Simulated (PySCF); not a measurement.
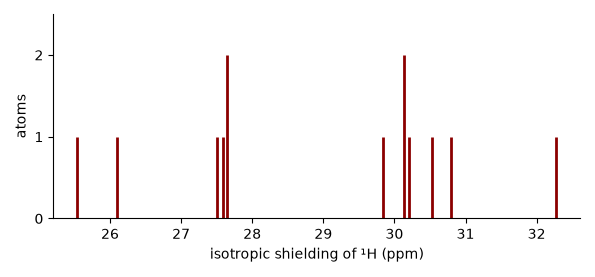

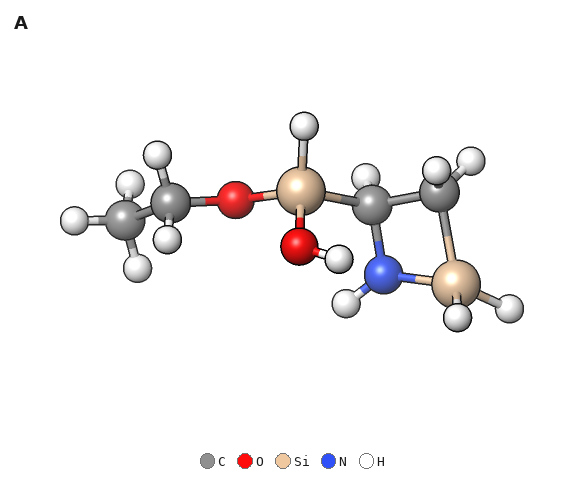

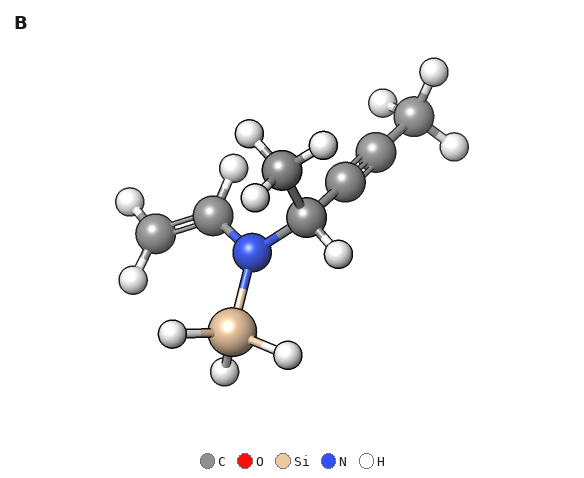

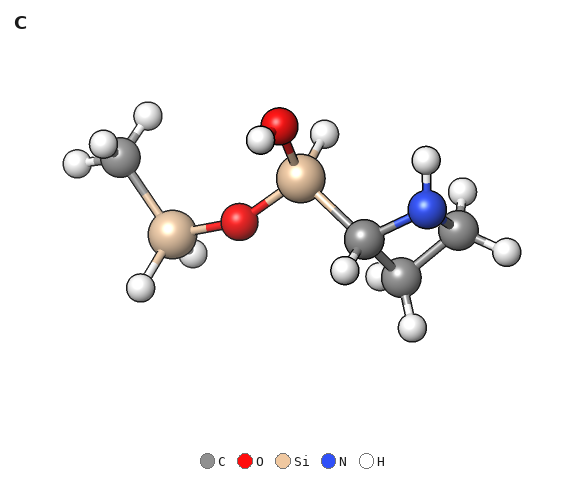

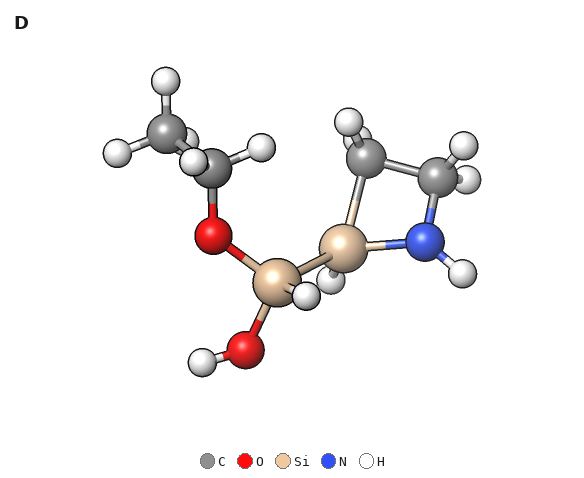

The sticks are computed shieldings of one of the molecules, for one fixed geometry (GFN2-xTB) with near-equal lines merged to their mean. Low shielding means a high chemical shift. Method: GIAO PBE0/pcSseg-1 NMR shielding, non-relativistic, gas phase (PySCF 2.14.0).

Match the spectrum to a structure.

D, `CCO[Si@@H](O)[Si@H]1CCN1`. Its 13 H atoms give lines at 25.54, 26.10, 27.50, 27.59, 27.64 (2 atoms), 29.84, 30.13 (2 atoms), 30.21, 30.53, 30.80, 32.28 ppm.

The geometry is semi-empirical. Around Si such bond lengths and angles can be off by a tenth of an ångström or more and by several degrees, and values that hang on the shape move with them.

Timing: 4 timed runs behind this (PBE0/pcSseg-1 NMR shielding; inputs of 22 atoms) took 89 to 98 s of wall time each, on one thread of Intel Xeon at 2.7 GHz. The hosts were shared, so the times are rough.
